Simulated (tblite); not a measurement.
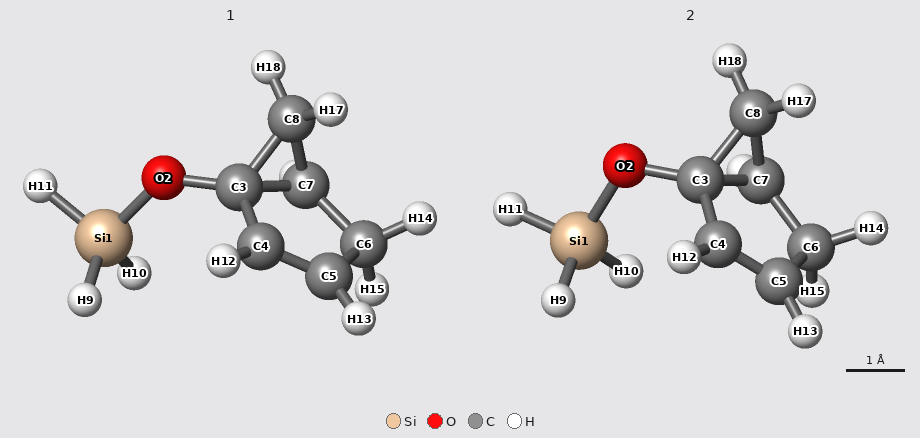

Two geometries of C6H10OSi, drawn at one scale. One is the start of a relaxation, the other its converged end. Style: ball-and-stick. Shown at a tilt.

Computed with tblite 0.8.0, GFN2-xTB geometry optimisation, gas phase. 

### Which geometry has the lower energy?

Structure 1 is the relaxed one. The atom that moves furthest after the best rigid fit is an H atom (0.58 Å). Largest moves by element: H 0.58 Å, Si 0.28 Å, O 0.27 Å, C 0.24 Å. Some distances before and after: O–Si 1.708 → 1.621 Å, C–H 1.106 → 1.080 Å, C–C 1.304 → 1.327 Å, H–Si 1.473 → 1.454 Å. Among the angles between lasting bonds that change: Si–O–C 114.3° → 130.2°, H–Si–H 104.6° → 113.4°, O–Si–H 107.0° → 98.9°. Over 67 geometry steps the energy falls by 42.5 kJ/mol. Cost: 1.3 s on 1 thread of AMD EPYC, with other jobs on the host.
